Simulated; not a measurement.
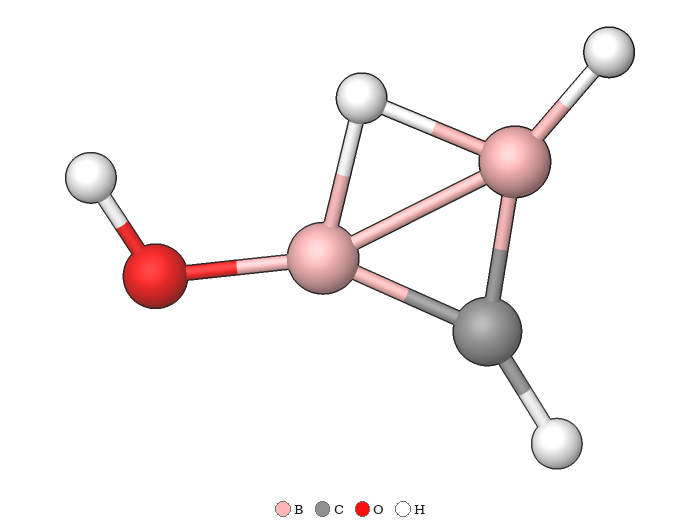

The geometry was computed by an optimisation with PBE-D4/def2-SVP. No frequency run is at hand to confirm it as a minimum. Method: RKS PBE-D4/def2-SVP.

> What is the dipole moment?

2.23 D.

> Give the dispersion correction at this level.

−11.0 kJ/mol.

Timing: the run behind this (8 atoms in its input) took 6.5 s (wall time) on 2 threads of Arm Neoverse V2. The host was shared, and the program was a development build.
